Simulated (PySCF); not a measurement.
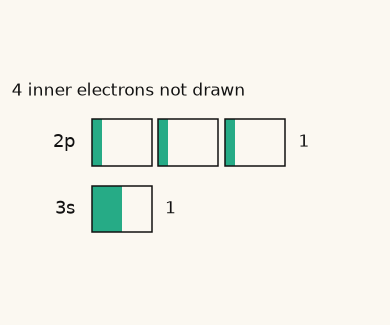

The outer shells of the nominal configuration: a box for each of the 2l + 1 orbitals, shaded by the share of the shell that is filled, with the electron count at the right.

## Atomic calculation, with input and output: O²⁺

O²⁺, configuration 1s2 2s2 2p1 3s1, multiplicity 3. Computed at this level: unrestricted r2SCAN0, aug-cc-pVQZ plus 1 even-tempered diffuse shell per l, non-relativistic, point nucleus (PySCF).

The input:
```python
from pyscf import gto, scf, dft, mp, cc
import basis_set_exchange as bse
mol = gto.M(atom="O 0 0 0", charge=2, spin=2, symmetry="D2h",
            basis=gto.basis.parse(bse.get_basis("aug-cc-pVQZ", elements=["O"], fmt="nwchem", header=False, augment_diffuse=1)))
mf = dft.UKS(mol, xc="HYB_MGGA_XC_R2SCAN0")
mf.irrep_nelec = {'Ag': (3, 2), 'B2u': (1, 0)}
mf.kernel()
```

The script is an equivalent of what the driver set up; the driver started from orbitals of its own, so the log can be shorter than this script's would be, and it computed the properties (radii, ⟨L²⟩, response) afterwards. It held the occupations shell by shell, which the script's counts by irreducible representation don't always enforce.

The run was one of a batch that the task file lists, launched with:
```bash
OMP_NUM_THREADS=1 python <driver script> TASK.json OUT
```

Log (extracts):
```
damping factor = 0
level_shift factor = 0
DIIS = <class 'pyscf.scf.diis.CDIIS'>
diis_start_cycle = 1
diis_space = 10
diis_damp = 0
SCF conv_tol = 1e-09
SCF conv_tol_grad = None
number electrons alpha = 4  beta = 2
XC functionals = HYB_MGGA_XC_R2SCAN0
    M. Bursch, H. Neugebauer, S. Ehlert, and S. Grimme.,  J. Chem. Phys. 156, 134105 (2022)
cycle= 1 E= -72.0119009597235  delta_E= -0.00444  |g|= 0.0171  |ddm|= 0.171
cycle= 2 E= -72.01202710579  delta_E= -0.000126  |g|= 0.00296  |ddm|= 0.0231
cycle= 3 E= -72.0120361874614  delta_E= -9.08e-06  |g|= 0.000377  |ddm|= 0.00665
cycle= 4 E= -72.012036625174  delta_E= -4.38e-07  |g|= 4.9e-05  |ddm|= 0.00184
cycle= 5 E= -72.0120366323754  delta_E= -7.2e-09  |g|= 1.24e-06  |ddm|= 0.000289
cycle= 6 E= -72.0120366323761  delta_E= -7.11e-13  |g|= 1.17e-07  |ddm|= 4.7e-06
converged SCF energy = -72.0120366323761  <S^2> = 2.0021849  2S+1 = 3.0014563
```

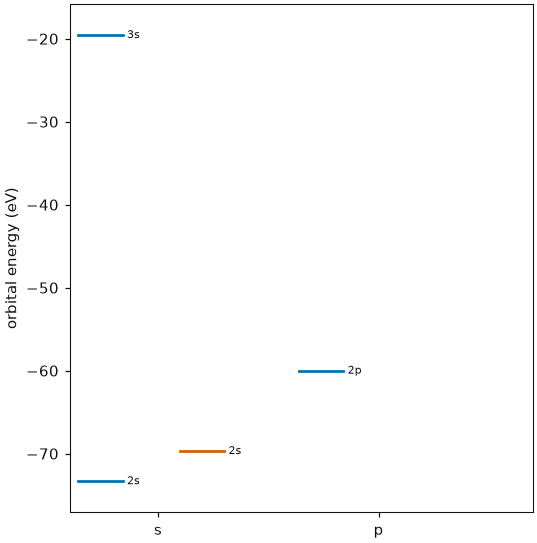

Orbital energies of the mean field, from the top down to −73.3 eV, by angular momentum, α spin at the left of each column and β at the right; ×n counts the orbitals under one label. Empty levels that the record names by l alone aren't drawn. The highest filled orbital is 3s α at −19.6 eV, the lowest empty one p α at −51.6 eV.

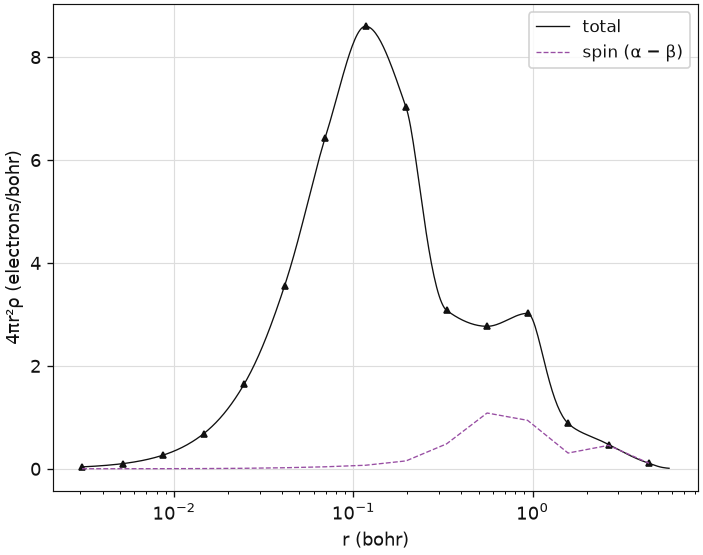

Spherically averaged radial density 4πr²ρ of the mean field and its spin part; markers are the stored points, which are sparse, and the line is a monotone interpolation between them. The largest stored value is 8.60 electrons/bohr at r = 0.12 bohr. Root-mean-square radii of the shells: 1s 0.231, 2p 1.02, 2s 1.07, 3s 3.09 bohr.

Results in brief:

```tsv
quantity	value
outcome	converged
total energy	−72.012037 hartree
kinetic energy	71.906960 hartree
⟨S²⟩	2.002
⟨L²⟩	2.02
SCF iterations	6
hardware	1 CPU thread, shared host
CPU time	68 s (integrals apart)
```

Remarks:

The driver held the occupations shell by shell, and empty p levels lie below the filled 3s. This is not the ground configuration of the species. To bear in mind: unstable response matrix: no polarizability.
